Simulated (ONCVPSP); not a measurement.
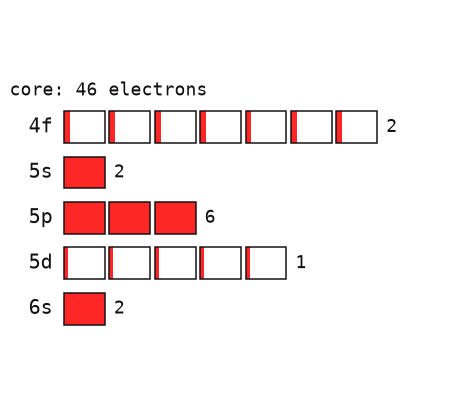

**Figure 1.** The valence shells of the reference configuration: a box for each of the 2l + 1 orbitals, shaded by the share of the shell that is filled, with the electron count at the right.

Pseudopotential generation, with input and output: Pr

Praseodymium (Pr, Z = 59), core [Kr] 4d10, reference valence 4f2 5s2 5p6 5d1 6s2, valence charge 13. Computed at this level: ONCV potential, PBE, scalar-relativistic, made with ONCVPSP 4.0.1.

### Key numbers

- outcome: generated, with a spurious state above the valence levels
- cutoffs needed: 73 Ha and 95 Ha (the cutoffs at which the residual kinetic energy of the hardest occupied pseudo-wave falls to 1 and 0.1 mHa per electron)
- ghost test: no bound ghost flagged; GHOST(+) flagged for s at 23.0 eV, p at 137.6 eV
- configuration tests: 1 of 4 tests not solved
- rms error of d²Exc/dni dnj: 11.40 mHa without and 7.22 mHa with the model core
- largest excitation error among the tests solved: -73 meV (all-electron minus pseudo) for 4f3 5s2 5p6 5d0 6s2
- clearest signs, in the scattering phases, of states that the all-electron atom lacks: s near 0.8 Ha
- range over which the phases arctan(r R′/R) at the test radius agree within 0.05 rad (a looser test near the poles than one of phase shifts): s: up to about 0.7 Ha; p: up to about 3.5 Ha; d: up to about 2.2 Ha; f: over the whole range computed
- hardware: 1 CPU thread, shared host
- wall time: 7.7 s

### Remarks

The scattering phases show an s state near 0.8 Ha, 1.0 Ha above the channel's reference energy, that the all-electron atom lacks, which is too close to the valence region for the potential to be used.

### Input file
```
# ATOM AND REFERENCE CONFIGURATION
# atsym  z   nc   nv     iexc    psfile
  Pr 59.00    9    5        4      upf
#
#   n    l    f
    1    0    2.00
    2    0    2.00
    2    1    6.00
    3    0    2.00
    3    1    6.00
    3    2   10.00
    4    0    2.00
    4    1    6.00
    4    2   10.00
    4    3    2.00
    5    0    2.00
    5    1    6.00
    5    2    1.00
    6    0    2.00
#
# PSEUDOPOTENTIAL AND OPTIMIZATION
# lmax
    3
#
#   l,   rc,      ep,       ncon, nbas, qcut
    0    2.20    0.00    4    7    4.30
    1    2.85    0.00    4    9    6.00
    2    3.90    0.00    4    9    4.30
    3    1.30    0.00    5   10   12.60
#
# LOCAL POTENTIAL
# lloc, lpopt,  rc(5),   dvloc0
    4    5    1.25    4.00
#
# VANDERBILT-KLEINMAN-BYLANDER PROJECTORs
# l, nproj, debl
    0    2    3.50
    1    2    3.00
    2    2    1.00
    3    2    2.70
#
# MODEL CORE CHARGE
# icmod, fcfact, rcfact
    3    2.25    1.25
#
# LOG DERIVATIVE ANALYSIS
# epsh1, epsh2, depsh
   -3.00    5.00    0.02
#
# OUTPUT GRID
# rlmax, drl
    6.00    0.01
#
# TEST CONFIGURATIONS
# ncnf
    4
# nvcnf
#   n    l    f
    5
    4    3    3.00
    5    0    2.00
    5    1    6.00
    5    2    0.00
    6    0    2.00
#
    5
    4    3    3.00
    5    0    2.00
    5    1    6.00
    5    2    0.00
    6    0    1.00
#
    5
    4    3    3.00
    5    0    2.00
    5    1    6.00
    5    2    0.00
    6    0    0.00
#
    5
    4    3    4.00
    5    0    2.00
    5    1    6.00
    5    2    0.00
    6    0    0.00
#
```

Command:
```bash
oncvpsp.x < Pr.dat > Pr.out
```

### Output (extracts)
```
ONCVPSP  (Optimized Norm-Conservinng Vanderbilt PSeudopotential)
scalar-relativistic version 4.0.1

#   n    l    f        energy (Ha)
    1    0    2.00    -1.5369842E+03
    2    0    2.00    -2.4746356E+02
    2    1    6.00    -2.2143401E+02
    3    0    2.00    -5.3608022E+01
    3    1    6.00    -4.5365397E+01
    3    2   10.00    -3.3796518E+01
    4    0    2.00    -1.0854253E+01
    4    1    6.00    -8.1557892E+00
    4    2   10.00    -4.2950969E+00
    4    3    2.00    -2.2841740E-01
    5    0    2.00    -1.5496557E+00
    5    1    6.00    -8.8098173E-01
    5    2    1.00    -1.1025380E-01
    6    0    2.00    -1.3991547E-01

Reference configufation results
  iterations    26
  all-electron total energy (Ha)   -9.23728862D+03

Begin loop to  construct optimized pseudo wave functions
and semi-local pseudopoentials for all angular momenta

Calculating optimized projector #   1

 for l=   0

    Fraction of norm inside rc  0.921039
    Optimizing pswf for qcut=   4.30 a_B^-1,  ecut=   9.23 Ha
    Residual kinetic energy error=  4.49D-04 Ha

    Energy error per electron        Cutoff
         Ha          eV             Ha
         0.01000     0.27211        6.12
         0.00100     0.02721        8.61
         0.00010     0.00272       21.58
         0.00001     0.00027       27.46

Calculating optimized projector #   2

 for l=   0

    Fraction of norm inside rc  0.052130
    Optimizing pswf for qcut=   4.30 a_B^-1,  ecut=   9.23 Ha
    Residual kinetic energy error=  2.57D-04 Ha

    Energy error per electron        Cutoff
         Ha          eV             Ha
         0.01000     0.27211        3.51
         0.00100     0.02721        7.78
         0.00010     0.00272       12.57
         0.00001     0.00027       28.51

   Wellstate for l =  1  n =  8
     eigenvalue =   2.1190
     asymptotic potential =   2.6190
     half-point radius =  5.0371

Calculating optimized projector #   1

 for l=   1

    Fraction of norm inside rc  0.953831
    Optimizing pswf for qcut=   6.00 a_B^-1,  ecut=  18.01 Ha
    Residual kinetic energy error=  1.41D-09 Ha

    Energy error per electron        Cutoff
         Ha          eV             Ha
         0.01000     0.27211        4.28
         0.00100     0.02721        5.53
         0.00010     0.00272        7.17
         0.00001     0.00027       10.98

Calculating optimized projector #   2

 for l=   1

    Fraction of norm inside rc  0.183600
    Optimizing pswf for qcut=   6.00 a_B^-1,  ecut=  18.01 Ha
    Residual kinetic energy error=  6.05D-08 Ha

    Energy error per electron        Cutoff
         Ha          eV             Ha
         0.01000     0.27211        5.09
         0.00100     0.02721       10.39
         0.00010     0.00272       13.31
         0.00001     0.00027       15.24

   Wellstate for l =  2  n =  7
     eigenvalue =   0.8897
     asymptotic potential =   1.3897
     half-point radius =  6.3926

Calculating optimized projector #   1

 for l=   2

    Fraction of norm inside rc  0.805583
    Optimizing pswf for qcut=   4.30 a_B^-1,  ecut=   9.25 Ha
    Residual kinetic energy error=  2.42D-08 Ha

    Energy error per electron        Cutoff
         Ha          eV             Ha
         0.01000     0.27211        4.06
         0.00100     0.02721        5.41
         0.00010     0.00272        6.54
         0.00001     0.00027        7.44

Calculating optimized projector #   2

 for l=   2

    Fraction of norm inside rc  0.365303
    Optimizing pswf for qcut=   4.30 a_B^-1,  ecut=   9.25 Ha
    Residual kinetic energy error=  7.77D-07 Ha

    Energy error per electron        Cutoff
         Ha          eV             Ha
         0.01000     0.27211        4.88
         0.00100     0.02721        6.27
         0.00010     0.00272        7.25
         0.00001     0.00027        8.39

   Wellstate for l =  3  n =  6
     eigenvalue =   2.4716
     asymptotic potential =   2.9716
     half-point radius =  3.3249

Calculating optimized projector #   1

 for l=   3

    Fraction of norm inside rc  0.751484
    Optimizing pswf for qcut=  12.59 a_B^-1,  ecut=  79.32 Ha
    Residual kinetic energy error=  1.63D-04 Ha

    Energy error per electron        Cutoff
         Ha          eV             Ha
         0.01000     0.27211       63.77
         0.00100     0.02721       72.68
         0.00010     0.00272       94.69
         0.00001     0.00027      239.84

Calculating optimized projector #   2

 for l=   3

    Fraction of norm inside rc  0.073552
    Optimizing pswf for qcut=  12.59 a_B^-1,  ecut=  79.32 Ha
    Residual kinetic energy error=  2.71D-04 Ha

    Energy error per electron        Cutoff
         Ha          eV             Ha
         0.01000     0.27211       62.85
         0.00100     0.02721       73.79
         0.00010     0.00272      101.93
         0.00001     0.00027      270.93

Construct Vanderbilt / Kleinmman-Bylander projectors

B matrix Hermiticity error, ll=   0
   1   2    1.0073E-04

  Orthonormal projector coefficients  8.1646E+00  1.3497E+00

B matrix Hermiticity error, ll=   1
   1   2    2.2734E-04

  Orthonormal projector coefficients  5.5323E+00  8.7364E-01

B matrix Hermiticity error, ll=   2
   1   2   -4.2970E-05

  Orthonormal projector coefficients  2.5928E+00 -4.8653E-01

B matrix Hermiticity error, ll=   3
   1   2   -4.1368E-04

  Orthonormal projector coefficients -1.9719E+01 -6.2720E+00

Model core correction analysis
  based on d2Exc/dn_idn_j

d2excae - all-electron derivatives

   -1.896177D-02   -1.365956D-02   -1.049474D-02   -4.083860D-03
   -1.446332D-03
   -1.365922D-02   -2.630839D-02   -2.295654D-02   -9.072531D-03
   -1.640012D-03
   -1.049446D-02   -2.295653D-02   -2.298439D-02   -1.263815D-02
   -2.582681D-03
   -4.083678D-03   -9.072335D-03   -1.263803D-02   -1.754391D-02
   -1.368533D-02
   -1.446122D-03   -1.639657D-03   -2.581905D-03   -1.368151D-02
   -2.397280D-02

d2excps - pseudofunction derivatives with no core correction

   -6.955077D-02   -2.962691D-02   -1.942043D-02   -4.576849D-03
   -2.988096D-03
   -2.963262D-02   -2.913163D-02   -2.471224D-02   -9.171037D-03
   -1.975670D-03
   -1.942471D-02   -2.471238D-02   -2.387686D-02   -1.264018D-02
   -2.840472D-03
   -4.577168D-03   -9.170798D-03   -1.263994D-02   -1.830113D-02
   -1.382916D-02
   -2.988502D-03   -1.975192D-03   -2.839711D-03   -1.382538D-02
   -2.401044D-02

rms 2nd derivative error    1.140165E-02

rmatch, rhocmatch    1.1121    4.8711

Teter function model core charge with specified parameters

d2excps - pseudofunction derivatives with core correction

   -5.116344D-02   -2.351930D-02   -1.630915D-02   -4.315550D-03
   -2.385908D-03
   -2.352065D-02   -2.607324D-02   -2.306726D-02   -9.052014D-03
   -1.680449D-03
   -1.630977D-02   -2.306731D-02   -2.288198D-02   -1.259505D-02
   -2.681305D-03
   -4.315411D-03   -9.051763D-03   -1.259483D-02   -1.833794D-02
   -1.380955D-02
   -2.385880D-03   -1.680097D-03   -2.680533D-03   -1.380576D-02
   -2.398252D-02

rms 2nd derivative error    7.215782E-03

Pseudoatom total energy  -47.613130

Diagnostic tests using Vanderbilt-Kleinman-Bylander pseudopotentials
  1 or more projectors used as specified by nproj input data

   l    rcore       rmatch      e in        delta e   norm test  slope test

   0   2.2126249   2.2798050  -1.5496557  -0.0000000   1.0000994   1.0000973
   0   2.2126249   2.2798050  -0.1399155   0.0000015   1.0000295   1.0000262

   1   2.8616793   2.9485661  -0.8809817   0.0000001   1.0000629   1.0000612
   1   2.8616793   2.9485661   2.1190183   0.0000010   1.0001298   1.0001298

   2   3.9058536   4.0244438  -0.1102538  -0.0000002   1.0000248   1.0000267
   2   3.9058536   4.0244438   0.8897462   0.0000032   1.0000409   1.0000409

   3   1.3070298   1.3467141  -0.2284174   0.0000121   1.0002023   1.0001750
   3   1.3070298   1.3467141   2.4715826   0.0001003   1.0003594   1.0003594

 Testing for bound ghosts
   n   l    E NL Schr. Eq   E Basis Diag.   E Cutoff

   1   0       -1.549656       -1.549631     38.83
   2   0       -0.139914       -0.105265     38.83

   2   1       -0.880982       -0.880969     48.52

   3   2       -0.110254       -0.110175     29.08

   4   3       -0.228405       -0.224483    357.50

 Testing for highly-localized positive-energy ghosts
       l    <radius>/rc     E Basis Diag.   E Cutoff

       0        0.213590        0.843642     38.83  WARNING - GHOST(+)

       1        0.956087        5.055220     48.52  WARNING - GHOST(+)

Test configuration 0

   n   l     f        eae           eps        diff
   1   0  2.0000-1536.98415301
   2   0  2.0000 -247.46355991
   2   1  6.0000 -221.43401217
   3   0  2.0000  -53.60802239
   3   1  6.0000  -45.36539689
   3   2 10.0000  -33.79651836
   4   0  2.0000  -10.85425327
   4   1  6.0000   -8.15578915
   4   2 10.0000   -4.29509692
   4   3  2.0000   -0.22841740   -0.22840525    1.21D-05
   5   0  2.0000   -1.54965571   -1.54965574   -3.16D-08
   5   1  6.0000   -0.88098173   -0.88098163    9.58D-08
   5   2  1.0000   -0.11025380   -0.11025395   -1.57D-07
   6   0  2.0000   -0.13991547   -0.13991395    1.53D-06

    Total energies and differences
      AE_ref= -9.23728862D+03  AE_tst= -9.23728862D+03  dif=  0.00D+00
      PS_ref= -4.76131301D+01  PS_tst= -4.76131301D+01  dif= -3.55D-13
      PSP excitation error=  3.55D-13

Test configuration 1

   n   l     f        eae           eps        diff
   1   0  2.0000-1536.76774690
   2   0  2.0000 -247.22674078
   2   1  6.0000 -221.20054891
   3   0  2.0000  -53.33722311
   3   1  6.0000  -45.09532760
   3   2 10.0000  -33.52968810
   4   0  2.0000  -10.60181603
   4   1  6.0000   -7.90974107
   4   2 10.0000   -4.06098225
   4   3  3.0000   -0.04596649   -0.04816304   -2.20D-03
   5   0  2.0000   -1.43421894   -1.42548433    8.73D-03
   5   1  6.0000   -0.78911608   -0.78546288    3.65D-03
   6   0  2.0000   -0.12722696   -0.12694626    2.81D-04

    Total energies and differences
      AE_ref= -9.23728862D+03  AE_tst= -9.23733116D+03  dif= -4.25D-02
      PS_ref= -4.76131301D+01  PS_tst= -4.76529768D+01  dif= -3.98D-02
      PSP excitation error= -2.69D-03

Test configuration 2

   n   l     f        eae           eps        diff
   1   0  2.0000-1536.98136812
   2   0  2.0000 -247.43930077
   2   1  6.0000 -221.41326339
   3   0  2.0000  -53.54830263
   3   1  6.0000  -45.30643902
   3   2 10.0000  -33.74093848
   4   0  2.0000  -10.81340060
   4   1  6.0000   -8.12153703
   4   2 10.0000   -4.27314054
   4   3  3.0000   -0.25833118   -0.26067803   -2.35D-03
   5   0  2.0000   -1.64948049   -1.64027830    9.20D-03
   5   1  6.0000   -1.00395780   -0.99986532    4.09D-03
   6   0  1.0000   -0.29698173   -0.29633197    6.50D-04

    Total energies and differences
      AE_ref= -9.23728862D+03  AE_tst= -9.23712024D+03  dif=  1.68D-01
      PS_ref= -4.76131301D+01  PS_tst= -4.74431012D+01  dif=  1.70D-01
      PSP excitation error= -1.65D-03

Test configuration 3

   n   l     f        eae           eps        diff
   1   0  2.0000-1537.23512371
   2   0  2.0000 -247.69144818
   2   1  6.0000 -221.66558843
   3   0  2.0000  -53.79855683
   3   1  6.0000  -45.55672942
   3   2 10.0000  -33.99140579
   4   0  2.0000  -11.06404509
   4   1  6.0000   -8.37239206
   4   2 10.0000   -4.52433083
   4   3  3.0000   -0.50858180   -0.51111670   -2.53D-03
   5   0  2.0000   -1.90246434   -1.89265008    9.81D-03
   5   1  6.0000   -1.25471315   -1.24998110    4.73D-03

    Total energies and differences
      AE_ref= -9.23728862D+03  AE_tst= -9.23672974D+03  dif=  5.59D-01
      PS_ref= -4.76131301D+01  PS_tst= -4.70533995D+01  dif=  5.60D-01
      PSP excitation error= -8.59D-04

Test configuration 4

sratom: WARNING failed to converge
run_config: WARNING  for AE atom,
 WARNING no output for configuration 5
run_config: WARNING self-consistency failed to converge
```

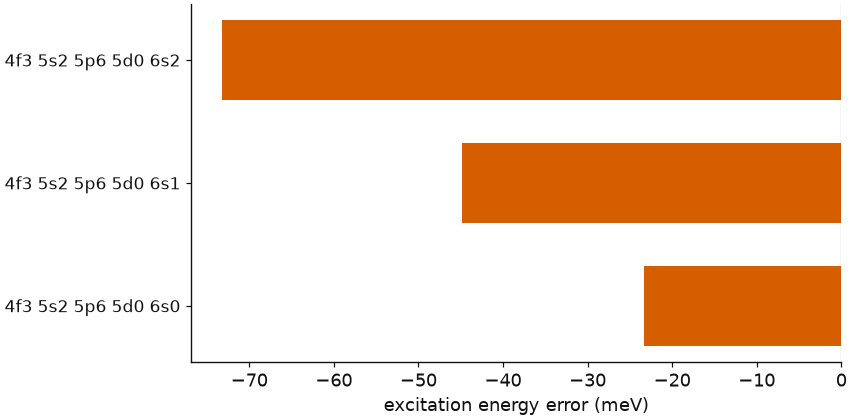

**Figure 2.** Errors, all-electron minus pseudo, of the energies of valence configurations relative to the unpolarised reference 4f2 5s2 5p6 5d1 6s2. Not all tests gave a result: 1 of 4 tests not solved.

- Worst configuration: 4f3 5s2 5p6 5d0 6s2 (neutral): the error is -73 meV on an all-electron energy of -1.16 eV relative to the reference, or 6.3 %.
- Configurations within 10 meV and within 50 meV: 0 and 2 of 3.

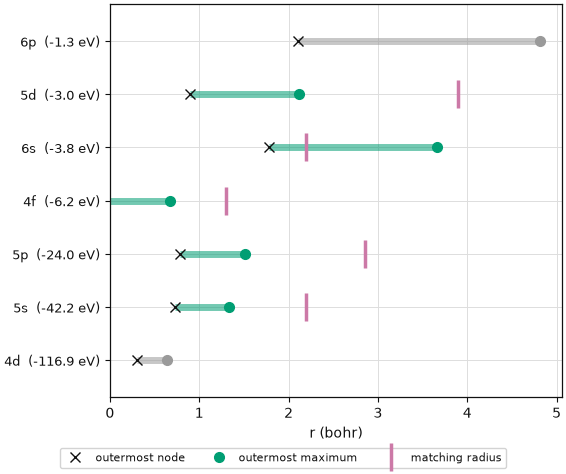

**Figure 3.** Outer shells of the all-electron reference atom: each bar runs from the outermost node (or the nucleus) to the outermost maximum of u(r); the tick is the radius chosen for the pseudo-wave. Shells without a tick have no pseudo-wave of their own. Levels, nodes and maxima are from ld1.x, scalar-relativistic.

- Radii against the shells: 5s: 2.20 bohr, outside the maximum; 5p: 2.85 bohr, outside the maximum; 4f: 1.30 bohr, outside the maximum; 6s: 2.20 bohr, between node and maximum; 5d: 3.90 bohr, outside the maximum.

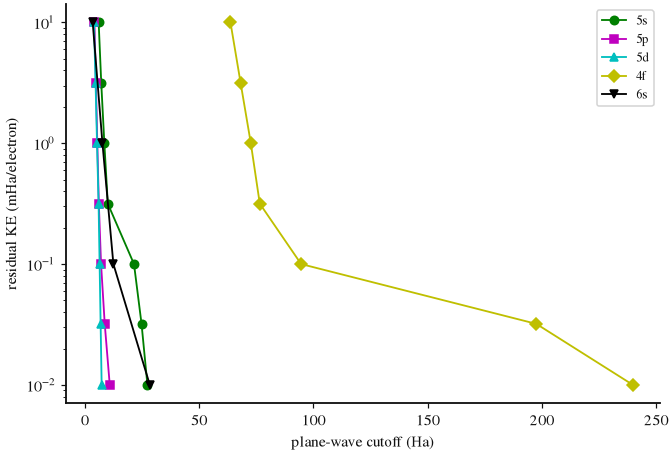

**Figure 4.** Residual kinetic energy of the pseudo-waves (the first of each channel, and further valence shells) beyond the plane-wave cutoff, as the generator prints it.

- Cutoffs for the occupied states: 73 Ha for 1 mHa and 95 Ha for 0.1 mHa per electron. The first is set by 4f.
- Cutoffs for 1 mHa per electron: 4f: 73 Ha; 5s: 8.6 Ha; 6s: 7.8 Ha; 5p: 5.5 Ha; 5d: 5.4 Ha.
- Hardest wave at 1 mHa per electron: 4f, with rc = 1.30 bohr and qcut = 12.6 1/bohr. The optimisation minimises, but can't always remove, the kinetic energy above qcut²/2 = 79.4 Ha, and a larger rc would as a rule soften the wave at some cost in transferability.

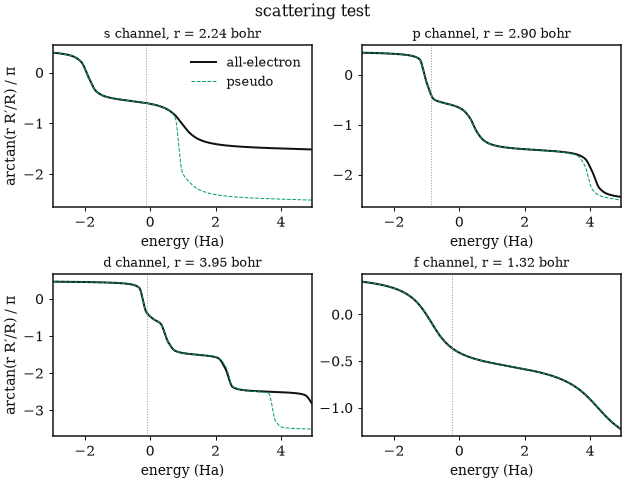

**Figure 5.** Unwrapped phase arctan(r R′/R) in units of π against energy, all-electron (solid) and pseudo (dashed); the pseudo phase is matched to the all-electron one at the reference energy. Here R(r) is the radial function. A near-vertical step is a level narrower than the spacing of the points behind the curves. The dotted line marks the reference energy of the channel.

- Range over which the phases agree within 0.05 rad: s: up to about 0.7 Ha; p: up to about 3.5 Ha; d: up to about 2.2 Ha; f: over the whole range drawn.
- Ghost states: Going away from the reference energies, the phases part by more than π/2 in: s at about 0.9 Ha (above its reference energy, pseudo phase lower, at the flagged ghost); d at about 3.8 Ha (above its reference energy, pseudo phase lower). Such a step is either a state that only one of the two atoms has or an ordinary level shifted in energy. The separate test gives: no bound ghost flagged; GHOST(+) flagged for s at 23.0 eV, p at 137.6 eV.
- First channel to depart above its reference energy: the s channel: its phase error passes 0.05 rad 0.8 Ha above its reference energy, against 2.3 Ha for d.

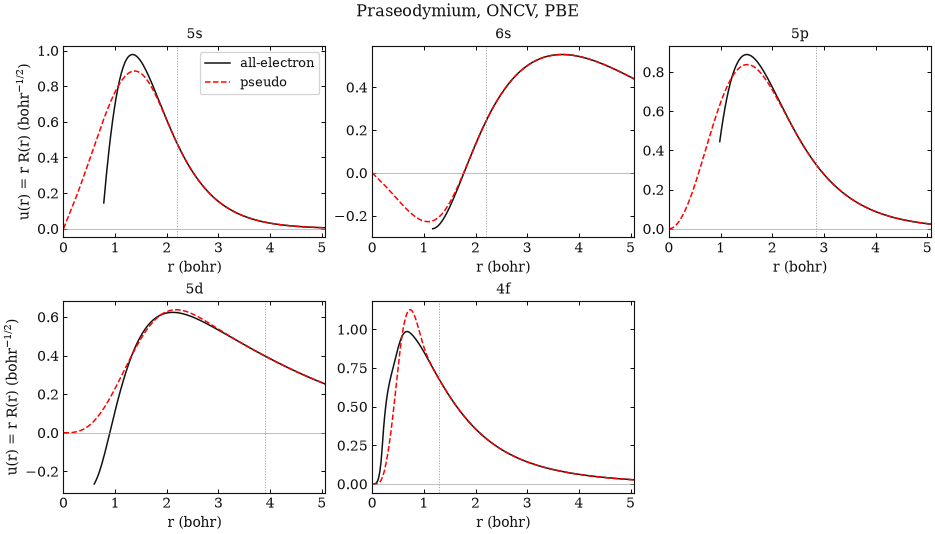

**Figure 6.** Pseudo-waves (dashed) against the all-electron radial functions (solid). Dotted lines mark the matching radii. The innermost oscillations of some all-electron curves aren't drawn. Pseudo-waves: 5s has no node; 6s has a node at about 1.8 bohr; 5p has no node; 5d has no node; 4f has no node. A node in 6s is expected, since a lower shell of the same l is also in the valence and the two must stay orthogonal.
